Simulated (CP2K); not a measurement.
# CH7BGe (SMILES C[BH][GeH3]): PM3

What is the energy change on altering one bond length of CH7BGe at PM3? 

The results are computed with CP2K 2026.2.

3 further runs of the same task are left out: 3 set aside as unsound or not needed.

**1. Starting point**

The species is CH7BGe (10 atoms), meant as a singlet with charge 0. SMILES: `C[BH][GeH3]`. The coordinates come from a PBE0-D4/def2-TZVP relaxation.

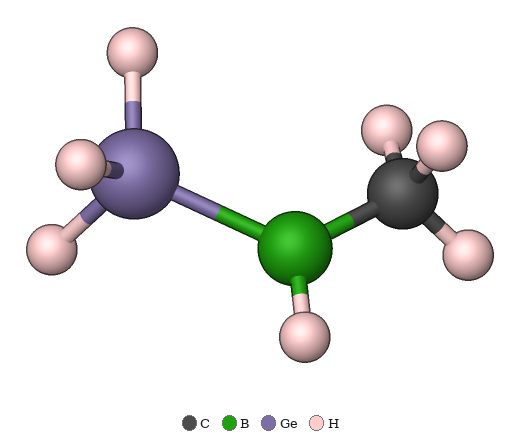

Viewed from a chosen angle; carbon dark grey, boron green, germanium purple, hydrogen pink.

**2. The energy at PM3**

Contents of calc.inp:

```
&FORCE_EVAL
    METHOD Quickstep
    &DFT
        # Quickstep
        &QS
            METHOD PM3
            EPS_DEFAULT 1.0E-10
            &SE
                &COULOMB
                    CUTOFF [angstrom] 50
                    RC_RANGE [angstrom] 0
                &END COULOMB
                &EXCHANGE
                    CUTOFF [angstrom] 50
                    RC_RANGE [angstrom] 0
                &END EXCHANGE
            &END SE
        &END QS
        &POISSON
            PERIODIC NONE
            POISSON_SOLVER ANALYTIC
        &END POISSON
        &SCF
            SCF_GUESS ATOMIC
            EPS_SCF 1.0E-07
            MAX_SCF 80
            ADDED_MOS 8
            &DIAGONALIZATION
                ALGORITHM STANDARD
            &END DIAGONALIZATION
            &MIXING
                METHOD DIRECT_P_MIXING
                ALPHA 0.4
            &END MIXING
        &END SCF
        &PRINT
            &MOMENTS
                PERIODIC F
                REFERENCE COM
                MAX_MOMENT 1
            &END MOMENTS
            &MO ON
                ENERGIES T
                OCCUPATION_NUMBERS T
                NDIGITS 6
                &EACH
                    QS_SCF 0
                &END EACH
                ADD_LAST NUMERIC
            &END MO
            &HIRSHFELD OFF
            &END HIRSHFELD
        &END PRINT
    &END DFT
    &SUBSYS
        &CELL
            ABC 16.6 16.1 16
            PERIODIC NONE
        &END CELL
        &COORD
            C     -1.211300     0.848000    -0.579700
            B     -0.013900    -0.123000    -0.719700
            Ge     1.111300    -0.784600     0.881600
            H     -1.972600     0.748500    -1.357000
            H     -0.747300     1.837300    -0.749600
            H     -1.677100     0.898700     0.405800
            H      0.326000    -0.481700    -1.813000
            H      0.918400    -2.307400     1.048300
            H      0.729200    -0.128900     2.224000
            H      2.620500    -0.558300     0.662100
        &END COORD
        &TOPOLOGY
            &CENTER_COORDINATES
            &END CENTER_COORDINATES
        &END TOPOLOGY
    &END SUBSYS
&END FORCE_EVAL

&GLOBAL
    PROJECT calc
    RUN_TYPE ENERGY
    PRINT_LEVEL MEDIUM
&END GLOBAL
```

Launch:

```
OMP_NUM_THREADS=1 cp2k.psmp -i calc.inp -o calc.out
```

The program printed, shortened:

```text
CP2K| version string:                                       CP2K version 2026.2
[...]
 GLOBAL| Method name                                                        CP2K
[...]
 GLOBAL| Run type                                                         ENERGY
[...]
                             - Atoms:                                         10
[...]
                             - Spherical basis functions:                     19
[...]
 Number of electrons:                                                         18
[...]
     1 P_Mix/Diag. 0.40E+00    0.0     0.82217024        -9.2399250162 -9.24E+00
[...]
    24 DIIS/Diag.  0.71E-07    0.0     0.00000006       -13.6189800747 -1.42E-14
  *** SCF run converged in    24 steps ***
  Core-core repulsion energy [eV]:                            735.95729796742546
  Core Hamiltonian energy [eV]:                              -526.12522699436875
  Two-electron integral energy [eV]:                        -1160.84673103909608
  Electronic energy [eV]:                                   -1106.54859251391667
  Total energy [eV]:                                         -370.59129454649127
  Atomic reference energy [eV]:                               371.86017894783095
  Heat of formation [kcal/mol]:                                29.26117174860057
[...]
 SE_DIPOLE| Moment [Debye]          0.79051307      -0.64773545       0.71228622
 SE_DIPOLE| Derivative [a.u.]       0.00000000       0.00000000       0.00000000
 ENERGY| Total FORCE_EVAL ( QS ) energy [hartree]            -13.618980074664641
[...]
```

Wall time 0.22 s (1 thread of Arm Neoverse V2, shared host).

**3. The distorted shape**

Contents of qs.inp:

```
&GLOBAL
  PROJECT_NAME qs
  RUN_TYPE ENERGY
  PRINT_LEVEL MEDIUM
&END GLOBAL

&FORCE_EVAL
  METHOD QUICKSTEP
  &DFT
    CHARGE 0
    MULTIPLICITY 1
    ! Quickstep
    &QS
      METHOD PM3
      EPS_DEFAULT 1.0E-10
      &SE
        &COULOMB
          CUTOFF [angstrom] 50
          RC_RANGE [angstrom] 0
        &END COULOMB
        &EXCHANGE
          CUTOFF [angstrom] 50
          RC_RANGE [angstrom] 0
        &END EXCHANGE
      &END SE
    &END QS
    ! no periodic images
    &POISSON
      PERIODIC NONE
      POISSON_SOLVER ANALYTIC
    &END POISSON
    ! SCF settings
    &SCF
      SCF_GUESS ATOMIC
      EPS_SCF 1.0E-07
      MAX_SCF 80
      ADDED_MOS 8
      &DIAGONALIZATION
        ALGORITHM STANDARD
      &END DIAGONALIZATION
      &MIXING
        METHOD DIRECT_P_MIXING
        ALPHA 0.4
      &END MIXING
    &END SCF
    ! extra output
    &PRINT
      &MOMENTS
        PERIODIC F
        REFERENCE COM
        MAX_MOMENT 1
      &END MOMENTS
      &MO ON
        ENERGIES T
        OCCUPATION_NUMBERS T
        NDIGITS 6
        &EACH
          QS_SCF 0
        &END EACH
        ADD_LAST NUMERIC
      &END MO
      &HIRSHFELD OFF
      &END HIRSHFELD
    &END PRINT
  &END DFT
  &SUBSYS
    ! vacuum box
    &CELL
      ABC [angstrom] 17 16.1 16
      PERIODIC NONE
    &END CELL
    &COORD
      C     -0.830671     0.897747    -0.191072
      B      0.366729    -0.073253    -0.331072
      Ge     1.491929    -0.734853     1.270228
      H     -1.972600     0.748500    -1.357000
      H     -0.366671     1.887047    -0.360972
      H     -1.296471     0.948447     0.794428
      H      0.706629    -0.431953    -1.424372
      H      1.299029    -2.257653     1.436928
      H      1.109829    -0.079153     2.612628
      H      3.001129    -0.508553     1.050728
    &END COORD
    &TOPOLOGY
      &CENTER_COORDINATES
      &END CENTER_COORDINATES
    &END TOPOLOGY
  &END SUBSYS
&END FORCE_EVAL
```

Launch:

```
OMP_NUM_THREADS=1 cp2k.psmp -i qs.inp -o qs.out
```

The program printed, shortened:

```text
CP2K| version string:                                       CP2K version 2026.2
[...]
 GLOBAL| Method name                                                        CP2K
[...]
 GLOBAL| Run type                                                         ENERGY
[...]
                             - Atoms:                                         10
[...]
                             - Spherical basis functions:                     19
[...]
 Number of electrons:                                                         18
[...]
     1 P_Mix/Diag. 0.40E+00    0.0     0.82112355        -9.3505193392 -9.35E+00
[...]
    25 DIIS/Diag.  0.96E-07    0.0     0.00000005       -13.5366796481 -2.49E-14
  *** SCF run converged in    25 steps ***
  Core-core repulsion energy [eV]:                            718.24034794494582
  Core Hamiltonian energy [eV]:                              -521.78333493938749
  Two-electron integral energy [eV]:                        -1129.61759810439344
  Electronic energy [eV]:                                   -1086.59213399158421
  Total energy [eV]:                                         -368.35178604663838
  Atomic reference energy [eV]:                               371.86017894783095
  Heat of formation [kcal/mol]:                                80.90546872117102
[...]
 SE_DIPOLE| Moment [Debye]          0.68469158      -0.64816183       0.61680787
 SE_DIPOLE| Derivative [a.u.]       0.00000000       0.00000000       0.00000000
 ENERGY| Total FORCE_EVAL ( QS ) energy [hartree]            -13.536679648061629
[...]
```

Wall time 0.22 s (1 thread of Arm Neoverse V2, shared host).

**4. Summary of results**

At PM3:

```
                                                         quantity          value
                                        first shape: total energy   -13.61898 Eh
                                       first shape: dipole moment         1.25 D
                                         first shape: HOMO energy      -10.29 eV
                                         first shape: LUMO energy       -0.15 eV
                                       first shape: HOMO–LUMO gap       10.14 eV
                                   first shape: heat of formation  29.3 kcal/mol
                                    distorted shape: total energy   -13.53668 Eh
                                   distorted shape: dipole moment         1.13 D
                                     distorted shape: HOMO energy      -10.16 eV
                                     distorted shape: LUMO energy       -0.19 eV
                                   distorted shape: HOMO–LUMO gap        9.97 eV
                               distorted shape: heat of formation  80.9 kcal/mol
energy change with the C1–H4 bond stretched from 1.093 to 1.639 Å       2.240 eV
```

In words: One bond (distorted shape) is far stretched, which a spin-restricted single reference describes badly. With the C1–H4 bond stretched from 1.093 to 1.639 Å the energy rises by 2.24 eV (52 kcal/mol). The first shape isn't relaxed at this level, so the change isn't measured from a minimum. A restricted reference can't describe the breaking bond well at this length.
